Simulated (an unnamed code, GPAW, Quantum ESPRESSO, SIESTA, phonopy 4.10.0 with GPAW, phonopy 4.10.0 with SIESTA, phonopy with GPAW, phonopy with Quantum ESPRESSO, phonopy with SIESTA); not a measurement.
# GeCl2 (Fm-3m): frozen phonons in the unit cell, part 2 of 2

Is this structure of GeCl2 (Fm-3m) stable at the zone centre, and do the programs agree?

Quantum ESPRESSO 7.5; DFT LDA, plane waves, GBRV ultrasoft pseudopotentials (first level; the others are named where they enter).

So far, highest optical zone-centre mode (no LO-TO term) (cm⁻¹): step 5 (from forces to phonons, Quantum ESPRESSO LDA (own cell)) 206.

The structure was built from a prototype and need not be the compound's stable phase.

## 7. Forces on displaced atoms, GPAW LDA (own cell)

Level of this step: DFT LDA, scalar-relativistic, plane waves, GPAW PAW setups (GPAW).

Input file forces.py:

```python
import os
import numpy as np
from ase.io import read, write
from gpaw import GPAW, PW, FermiDirac
from glob import glob
from ase.parallel import parprint, world

def calculator(label):
    return GPAW(mode=PW(500), xc='LDA', kpts={'size': (6, 6, 6), 'gamma': True}, occupations=FermiDirac(0.01),
                convergence={'forces': 1e-4, 'density': 1e-7}, maxiter=200, txt=label + '.txt')

forces = []
for name in sorted(glob('POSCAR-*')):
    atoms = read(name, format='vasp')
    atoms.calc = calculator(name.replace('POSCAR', 'disp'))
    forces.append(atoms.get_forces())
    parprint(name, 'energy', round(atoms.get_potential_energy(), 6), 'eV  largest force', round(float(abs(forces[-1]).max()), 5), 'eV/A', flush=True)
if world.rank == 0:
    np.save('forces.npy', np.array(forces))
```

Input file POSCAR:

```
Ge Cl
 1.0000000000000000
     0.0000000000000000    3.2014921000000021    3.2014921000000012
     3.2014921000000012    0.0000000000000000    3.2014921000000016
     3.2014921000000012    3.2014921000000025    0.0000000000000000
 Ge  Cl 
   1   2
Direct
  0.0000000000000000  0.0000000000000000  0.0000000000000000
  0.2499999999999999  0.2500000000000001  0.2500000000000000
  0.7500000000000000  0.7500000000000000  0.7500000000000000
```

Input file displace.py:

```python
import phonopy
from phonopy.interface.calculator import read_crystal_structure, write_supercells_with_displacements

cell, info = read_crystal_structure('POSCAR', interface_mode='vasp')
ph = phonopy.Phonopy(cell, supercell_matrix=[1, 1, 1], primitive_matrix='P')
ph.generate_displacements(distance=0.01)
write_supercells_with_displacements('vasp', ph.supercell, ph.supercells_with_displacements)
ph.save('phonopy_disp.yaml')
print(len(ph.supercells_with_displacements), 'displaced supercells of', len(ph.supercell), 'atoms')
```

Command:

```sh
python displace.py
mpirun -n 4 gpaw python forces.py
```

Output:

```text
POSCAR-001 energy -11.682668 eV  largest force 0.00122 eV/A
POSCAR-002 energy -11.682522 eV  largest force 0.02005 eV/A
```

Numbers from this step:

```
net force left over, by displaced cell : 0, 0 eV/Å
```

The largest force components lie between 0.0012 and 0.020 eV/Å; forces this small want a tight SCF.

## 8. From forces to phonons, GPAW LDA (own cell)

Input file phonons.py:

```python
import numpy as np
import phonopy

ph = phonopy.load('phonopy_disp.yaml', produce_fc=False, is_nac=False)
f = np.load('forces.npy')
ph.forces = f - f.mean(axis=1, keepdims=True)
ph.produce_force_constants()
ph.symmetrize_force_constants()
ph.run_qpoints([[0, 0, 0]])
print('THz', np.round(ph.qpoints.frequencies[0], 3))
ph.set_irreps([0, 0, 0], degeneracy_tolerance=0.05)
ph.show_irreps()
```

Command:

```sh
python phonons.py
```

Output:

```text
THz [-1.084 -1.084 -1.084 -0.     0.     0.     6.205  6.205  6.205]

-------------------------------
  Irreducible representations
-------------------------------
q-point: [0. 0. 0.]
Point group: m-3m
Point group at q-point: m-3m

Original rotation matrices:

     1         2         3         4         5         6
 --------  --------  --------  --------  --------  --------
  1  0  0  -1  0  0   1  1  1  -1 -1 -1   0  1  0   0 -1  0
  0  1  0   0 -1  0   0  0 -1   0  0  1   1  0  0  -1  0  0
  0  0  1   0  0 -1  -1  0  0   1  0  0  -1 -1 -1   1  1  1

     7         8         9        10        11        12
 --------  --------  --------  --------  --------  --------
  0  0 -1   0  0  1  -1 -1 -1   1  1  1   0 -1  0   0  1  0
  1  1  1  -1 -1 -1   0  0  1   0  0 -1  -1  0  0   1  0  0
  0 -1  0   0  1  0   0  1  0   0 -1  0   0  0 -1   0  0  1

    13        14        15        16        17        18
 --------  --------  --------  --------  --------  --------
  0  0  1   0  0 -1  -1  0  0   1  0  0   0  0  1   0  0 -1
 -1 -1 -1   1  1  1   0 -1  0   0  1  0   1  0  0  -1  0  0
  1  0  0  -1  0  0   1  1  1  -1 -1 -1   0  1  0   0 -1  0

    19        20        21        22        23        24
 --------  --------  --------  --------  --------  --------
 -1  0  0   1  0  0  -1 -1 -1   1  1  1   0 -1  0   0  1  0
  1  1  1  -1 -1 -1   0  1  0   0 -1  0   0  0 -1   0  0  1
  0  0 -1   0  0  1   1  0  0  -1  0  0   1  1  1  -1 -1 -1

    25        26        27        28        29        30
 --------  --------  --------  --------  --------  --------
  0  1  0   0 -1  0   0  0 -1   0  0  1   1  0  0  -1  0  0
 -1 -1 -1   1  1  1   0 -1  0   0  1  0   0  0  1   0  0 -1
  0  0  1   0  0 -1  -1  0  0   1  0  0  -1 -1 -1   1  1  1

    31        32        33        34        35        36
 --------  --------  --------  --------  --------  --------
  1  1  1  -1 -1 -1   0  1  0   0 -1  0   0  0 -1   0  0  1
[...]
37        38        39        40        41        42
 --------  --------  --------  --------  --------  --------
[...]
43        44        45        46        47        48
 --------  --------  --------  --------  --------  --------
[...]
Transformation matrix:

 0.000  0.500  0.500
 0.500  0.000  0.500
 0.500  0.500  0.000

Rotation matrices after transformation matrix:

     E         i        C4        S4       C4^2       sgh
 --------  --------  --------  --------  --------  --------
[...]
C4        S4       C4^2       sgh       C2        sgd
 --------  --------  --------  --------  --------  --------
[...]
C4^2       sgh       C2        sgd       C3        S6
 --------  --------  --------  --------  --------  --------
[...]
C2        sgd       C3        S6        C4        S4
 --------  --------  --------  --------  --------  --------
[...]
C3        S6        C2        sgd       C3        S6
 --------  --------  --------  --------  --------  --------
[...]
C4        S4        C3        S6        C4        S4
 --------  --------  --------  --------  --------  --------
[...]
0  1  0   0 -1  0   0  0  1   0  0 -1   0  0  1   0  0 -1
  1  0  0  -1  0  0   1  0  0  -1  0  0   0 -1  0   0  1  0

    C3        S6        C2        sgd       C3        S6
 --------  --------  --------  --------  --------  --------
  0 -1  0   0  1  0  -1  0  0   1  0  0   0 -1  0   0  1  0
  0  0  1   0  0 -1   0  0  1   0  0 -1   0  0 -1   0  0  1
 -1  0  0   1  0  0   0  1  0   0 -1  0   1  0  0  -1  0  0

    C2        sgd       C3        S6        C4        S4
 --------  --------  --------  --------  --------  --------
 -1  0  0   1  0  0   0  1  0   0 -1  0   1  0  0  -1  0  0
  0  0 -1   0  0  1   0  0 -1   0  0  1   0  0 -1   0  0  1
  0 -1  0   0  1  0  -1  0  0   1  0  0   0  1  0   0 -1  0

Character table:

  1 (  -1.084): T1u
    ( 3,   0.0) ( 3, 180.0) ( 1,   0.0) ( 1, 180.0) ( 1, 180.0) ( 1,   0.0)
    ( 1,   0.0) ( 1, 180.0) ( 1, 180.0) ( 1,   0.0) ( 1, 180.0) ( 1,   0.0)
    ( 1, 180.0) ( 1,   0.0) ( 1, 180.0) ( 1,   0.0) ( 0,   0.0) ( 0,   0.0)
    ( 1, 180.0) ( 1,   0.0) ( 0,   0.0) ( 0,   0.0) ( 1,   0.0) ( 1, 180.0)
    ( 0,   0.0) ( 0,   0.0) ( 1, 180.0) ( 1,   0.0) ( 0,   0.0) ( 0,   0.0)
    ( 1,   0.0) ( 1, 180.0) ( 0,   0.0) ( 0,   0.0) ( 1,   0.0) ( 1, 180.0)
    ( 0,   0.0) ( 0,   0.0) ( 1, 180.0) ( 1,   0.0) ( 0,   0.0) ( 0,   0.0)
    ( 1, 180.0) ( 1,   0.0) ( 0,   0.0) ( 0,   0.0) ( 1,   0.0) ( 1, 180.0)

  4 (  -0.000): T1u
    ( 3,   0.0) ( 3, 180.0) ( 1,   0.0) ( 1, 180.0) ( 1, 180.0) ( 1,   0.0)
    ( 1,   0.0) ( 1, 180.0) ( 1, 180.0) ( 1,   0.0) ( 1, 180.0) ( 1,   0.0)
    ( 1, 180.0) ( 1,   0.0) ( 1, 180.0) ( 1,   0.0) ( 0,   0.0) ( 0,   0.0)
    ( 1, 180.0) ( 1,   0.0) ( 0,   0.0) ( 0,   0.0) ( 1,   0.0) ( 1, 180.0)
    ( 0,   0.0) ( 0,   0.0) ( 1, 180.0) ( 1,   0.0) ( 0,   0.0) ( 0,   0.0)
    ( 1,   0.0) ( 1, 180.0) ( 0,   0.0) ( 0,   0.0) ( 1,   0.0) ( 1, 180.0)
    ( 0,   0.0) ( 0,   0.0) ( 1, 180.0) ( 1,   0.0) ( 0,   0.0) ( 0,   0.0)
    ( 1, 180.0) ( 1,   0.0) ( 0,   0.0) ( 0,   0.0) ( 1,   0.0) ( 1, 180.0)

  7 (   6.205): T2g
    ( 3,   0.0) ( 3,   0.0) ( 1, 180.0) ( 1, 180.0) ( 1, 180.0) ( 1, 180.0)
    ( 1, 180.0) ( 1, 180.0) ( 1, 180.0) ( 1, 180.0) ( 1,   0.0) ( 1,   0.0)
    ( 1, 180.0) ( 1, 180.0) ( 1,   0.0) ( 1,   0.0) ( 0,   0.0) ( 0,   0.0)
    ( 1,   0.0) ( 1,   0.0) ( 0,   0.0) ( 0,   0.0) ( 1, 180.0) ( 1, 180.0)
    ( 0,   0.0) ( 0,   0.0) ( 1,   0.0) ( 1,   0.0) ( 0,   0.0) ( 0,   0.0)
    ( 1, 180.0) ( 1, 180.0) ( 0,   0.0) ( 0,   0.0) ( 1, 180.0) ( 1, 180.0)
    ( 0,   0.0) ( 0,   0.0) ( 1,   0.0) ( 1,   0.0) ( 0,   0.0) ( 0,   0.0)
    ( 1,   0.0) ( 1,   0.0) ( 0,   0.0) ( 0,   0.0) ( 1, 180.0) ( 1, 180.0)
```

Worked out from the results:

```yaml
highest_optical_zone_centre_mode_no_lo_to_term: 207.0 cm⁻¹
lowest_optical_zone_centre_mode: -36.15 cm⁻¹
```

No LO-TO term; unit eigenvectors of the mass-weighted matrix. The modes at Γ (shares of kinetic energy by element, %) (negative means imaginary):

```
mode  frequency (cm⁻¹)  symmetry  Ge %  Cl %
   1             -36.1       T1u    49    51
   2             -36.1       T1u    49    51
   3             -36.1       T1u    49    51
   4               0.0       T1u    51    49
   5               0.0       T1u    51    49
   6               0.0       T1u    51    49
   7             207.0       T2g     0   100
   8             207.0       T2g     0   100
   9             207.0       T2g     0   100
```

The highest optical mode goes from 205.8 cm⁻¹ in the first level to 207.0 cm⁻¹, in a cell 0.4 % smaller.

## 9. Side by side: Quantum ESPRESSO LDA GBRV ultrasoft 45 (own cell) and GPAW LDA 500 (own cell)

Both runs label their modes, so like is set beside like.

Numbers from this step:

```yaml
root_mean_square_difference: 2.53 cm⁻¹
largest_difference: 3.37 cm⁻¹
```

Optical modes, paired by symmetry label. Frequencies side by side, by row:

```
q (reciprocal lattice)  mode  Quantum ESPRESSO LDA GBRV ultrasoft 45 (own cell) (cm⁻¹)  GPAW LDA 500 (own cell) (cm⁻¹)
                 0 0 0     1                                                    -39.52                          -36.15
                 0 0 0     2                                                    -39.52                          -36.15
                 0 0 0     3                                                    -39.52                          -36.15
                 0 0 0     7                                                     205.8                             207
                 0 0 0     8                                                     205.8                             207
                 0 0 0     9                                                     205.8                             207
```

The largest difference on the solved modes is 3.4 cm⁻¹, 1.6 % of the first level's highest frequency, on a mode that goes from 40i to 36i cm⁻¹.

## 10. Displaced cells, SIESTA LDA TZP

Strictly confined atomic orbitals (TZP) keep the basis small; forces then carry an error of the basis and a ripple from the real-space grid.

This step: DFT LDA, numerical atomic orbitals (TZP), PseudoDojo norm-conserving pseudopotentials converted to PSML (SIESTA 5.4.2).

Input file forces.py:

```python
import os
import numpy as np
from ase.io import read, write
from ase.units import Rydberg
from ase.calculators.siesta import Siesta
from ase.calculators.siesta.parameters import Species
from glob import glob

def calculator(label):
    return Siesta(label='siesta', directory=label, command='mpirun -n 4 siesta < PREFIX.fdf > PREFIX.out', xc='PW92', basis_set='TZP',
                  energy_shift=0.01 * Rydberg, mesh_cutoff=800 * Rydberg, spin='non-polarized', pseudo_path=os.path.abspath('pseudo'), symlink_pseudos=True,
                  species=[Species(symbol=e, basis_set='TZP', pseudopotential=e + '.psml') for e in ['Ge', 'Cl']],
                  fdf_arguments={'kgrid.MonkhorstPack': ['6 0 0 0.0', '0 6 0 0.0', '0 0 6 0.0'], 'SCF.DM.Tolerance': 1e-6, 'MaxSCFIterations': 200, 'SCF.MustConverge': True,
                                 'ElectronicTemperature': '0.01 eV', 'SCF.Mixer.Weight': 0.2, 'SCF.Mixer.History': 8, 'Diag.ParallelOverK': True,
                                 'Grid.CellSampling': ['0.5 0.5 0.0', '0.5 0.0 0.5', '0.0 0.5 0.5']})

forces = []
for name in sorted(glob('POSCAR-*')):
    atoms = read(name, format='vasp')
    atoms.calc = calculator(name.replace('POSCAR', 'disp'))
    forces.append(atoms.get_forces())
    print(name, 'energy', round(atoms.get_potential_energy(), 6), 'eV  largest force', round(float(abs(forces[-1]).max()), 5), 'eV/A', flush=True)
np.save('forces.npy', np.array(forces))
```

Input file POSCAR:

```
Ge Cl
 1.0000000000000000
     0.0000000000000000    3.2056254999999991    3.2056254999999978
     3.2056254999999991    0.0000000000000000    3.2056255000000000
     3.2056254999999991    3.2056255000000013    0.0000000000000000
 Ge  Cl 
   1   2
Direct
  0.0000000000000000  0.0000000000000000  0.0000000000000000
  0.2500000000000000  0.2500000000000000  0.2500000000000000
  0.7500000000000000  0.7500000000000001  0.7500000000000000
```

displace.py is that of step 7.

Command:

```sh
python displace.py
python forces.py
```

Output:

```text
POSCAR-001 energy -3321.064216 eV  largest force 0.00726 eV/A
POSCAR-002 energy -3321.064113 eV  largest force 0.02206 eV/A
```

Numbers from this step:

```
net force left over, by displaced cell : 9.00e-5, 2.60e-4 eV/Å
```

The largest force components lie between 0.0073 and 0.022 eV/Å.

## 11. Force constants by phonopy, SIESTA LDA TZP

phonons.py is that of step 8.

Command:

```sh
python phonons.py
```

Output:

```text
THz [-0.     0.     0.     2.636  2.636  2.636  6.303  6.303  6.303]

-------------------------------
  Irreducible representations
-------------------------------
q-point: [0. 0. 0.]
Point group: m-3m
Point group at q-point: m-3m

Original rotation matrices:

     1         2         3         4         5         6
 --------  --------  --------  --------  --------  --------
  1  0  0  -1  0  0   1  1  1  -1 -1 -1   0  1  0   0 -1  0
  0  1  0   0 -1  0   0  0 -1   0  0  1   1  0  0  -1  0  0
  0  0  1   0  0 -1  -1  0  0   1  0  0  -1 -1 -1   1  1  1

     7         8         9        10        11        12
 --------  --------  --------  --------  --------  --------
[...]
13        14        15        16        17        18
 --------  --------  --------  --------  --------  --------
[...]
37        38        39        40        41        42
[...]
43        44        45        46        47        48
[...]
Transformation matrix:

 0.000  0.500  0.500
 0.500  0.000  0.500
 0.500  0.500  0.000

[...]
C4        S4       C4^2       sgh       C2        sgd
[...]
C4^2       sgh       C2        sgd       C3        S6
[...]
C2        sgd       C3        S6        C4        S4
[...]
C3        S6        C2        sgd       C3        S6
[...]
C4        S4        C3        S6        C4        S4
[...]
C3        S6        C2        sgd       C3        S6
 --------  --------  --------  --------  --------  --------
[...]
C2        sgd       C3        S6        C4        S4
 --------  --------  --------  --------  --------  --------
[...]
0  0 -1   0  0  1   0  0 -1   0  0  1   0  0 -1   0  0  1
  0 -1  0   0  1  0  -1  0  0   1  0  0   0  1  0   0 -1  0

Character table:

  1 (  -0.000): T1u
    ( 3,   0.0) ( 3, 180.0) ( 1,   0.0) ( 1, 180.0) ( 1, 180.0) ( 1,   0.0)
    ( 1,   0.0) ( 1, 180.0) ( 1, 180.0) ( 1,   0.0) ( 1, 180.0) ( 1,   0.0)
    ( 1, 180.0) ( 1,   0.0) ( 1, 180.0) ( 1,   0.0) ( 0,   0.0) ( 0,   0.0)
[...]
4 (   2.636): T1u
[...]
7 (   6.303): T2g
[...]
( 0,   0.0) ( 0,   0.0) ( 1,   0.0) ( 1,   0.0) ( 0,   0.0) ( 0,   0.0)
    ( 1,   0.0) ( 1,   0.0) ( 0,   0.0) ( 0,   0.0) ( 1, 180.0) ( 1, 180.0)
```

Numbers from this step:

```yaml
highest_optical_zone_centre_mode_no_lo_to_term: 210.2 cm⁻¹
lowest_optical_zone_centre_mode: 87.91 cm⁻¹
```

No LO-TO term; unit eigenvectors of the mass-weighted matrix. Modes at Γ, with each element's share of the kinetic energy:

```
mode  frequency (cm⁻¹)  symmetry  Ge %  Cl %
   1               0.0       T1u    51    49
   2               0.0       T1u    51    49
   3               0.0       T1u    51    49
   4              87.9       T1u    49    51
   5              87.9       T1u    49    51
   6              87.9       T1u    49    51
   7             210.2       T2g     0   100
   8             210.2       T2g     0   100
   9             210.2       T2g     0   100
```

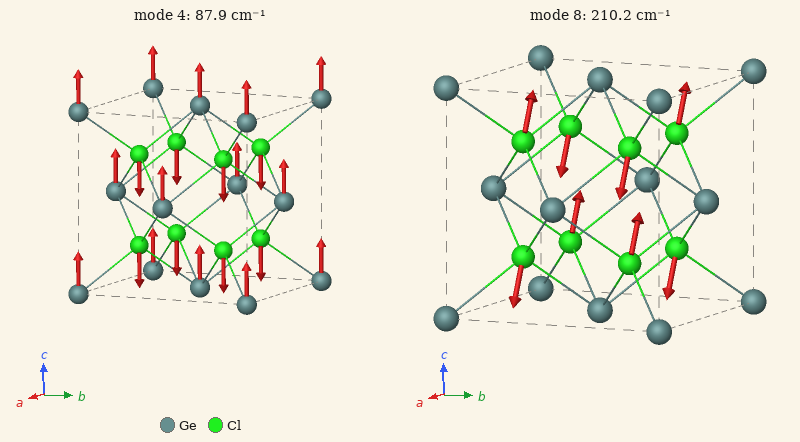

Displacement patterns of modes 4 and 8 at Γ; arrows are exaggerated. Some periodic images of atoms are drawn too.

The highest optical mode goes from 206 cm⁻¹ in the first level to 210 cm⁻¹ in the same cell. The imaginary modes of the first level are gone.

## 12. The two compared: Quantum ESPRESSO LDA GBRV ultrasoft 45 (own cell) and SIESTA LDA TZP

Worked out from the results:

```
root-mean-square difference : 90.16 cm⁻¹
largest difference          : 127.4 cm⁻¹
```

Optical modes, paired by symmetry label. Frequencies side by side, by row:

```
q (reciprocal lattice)  mode  Quantum ESPRESSO LDA GBRV ultrasoft 45 (own cell) (cm⁻¹)  SIESTA LDA TZP (cm⁻¹)
                 0 0 0     1                                                    -39.52                  87.91
                 0 0 0     2                                                    -39.52                  87.91
                 0 0 0     3                                                    -39.52                  87.91
                 0 0 0     7                                                     205.8                  210.2
                 0 0 0     8                                                     205.8                  210.2
                 0 0 0     9                                                     205.8                  210.2
```

The largest difference on the solved modes is 127.4 cm⁻¹, 62 % of the first level's highest frequency, on a mode that goes from 40i to 88 cm⁻¹.

## 13. The ladder

Results are set side by side.

Optical modes at the zone centre, no LO-TO term. Levels:

```
                                            level  volume (Å³/atom)  highest (cm⁻¹)  median (cm⁻¹)  lowest optical (cm⁻¹)  imaginary modes
Quantum ESPRESSO LDA GBRV ultrasoft 45 (own cell)             21.96           205.8           83.1                  -39.5                3
                          GPAW LDA 500 (own cell)             21.88             207           85.4                  -36.1                3
                                   SIESTA LDA TZP             21.96           210.2          149.1                   87.9                0
```

The highest mode spans 205.8 to 210.2 cm⁻¹ over the rows.

## 14. Summary of results

| Item | Value |
| --- | --- |
| space group after relaxation | Fm-3m |
| highest and lowest optical mode, Quantum ESPRESSO LDA GBRV ultrasoft 45 (own cell) | 206 and -40 cm⁻¹ |
| highest and lowest optical mode, GPAW LDA 500 (own cell) | 207 and -36 cm⁻¹ |
| highest and lowest optical mode, SIESTA LDA TZP | 210 and 88 cm⁻¹ |
| highest optical zone-centre mode (no LO-TO term) (first level) | 205.8 cm⁻¹ |

In words: With Quantum ESPRESSO LDA the optical modes of GeCl2 at the zone centre run from 40i to 206 cm⁻¹, so the structure is a saddle point at this level. Without the LO-TO term the highest polar mode is the transverse one. In the first level's cell, SIESTA LDA TZP misses Quantum ESPRESSO LDA GBRV ultrasoft 45 by 44 % of its highest frequency (root mean square). Each in its own relaxed cell, GPAW LDA 500 misses Quantum ESPRESSO LDA GBRV ultrasoft 45 by 1.2 % of its highest frequency (root mean square). GPAW LDA 500 (own cell) and SIESTA LDA TZP stand 43 % apart by the same measure. Imaginary modes count as negative numbers here; near zero a small change of the force constants moves a frequency far, so these shares overstate differences in soft modes and another measure could rank the levels otherwise. Only Quantum ESPRESSO LDA GBRV ultrasoft 45 (own cell) and GPAW LDA 500 (own cell) have imaginary modes at the zone centre. No LO-TO term was added to the displaced-cell results, so polar modes near Γ lack their splitting. These are harmonic frequencies at zero temperature: anharmonic shifts and linewidths and thermal expansion are left out. The unnamed code's run uses PAW files made for PBE under another functional. The structure is a hypothetical one, built on a prototype.

[Host names and launcher messages were left out of these logs when they were recorded.]

[Logs are printed without paths, hosts, clocks, repeated set-up lines and the standing remarks that a program may print on its own settings, such as how far it seeks lower states.]

[Hosts, paths, dates, database ids (printed as entryN), source tags and the programs' standing remarks are cut or masked in the printed files.]
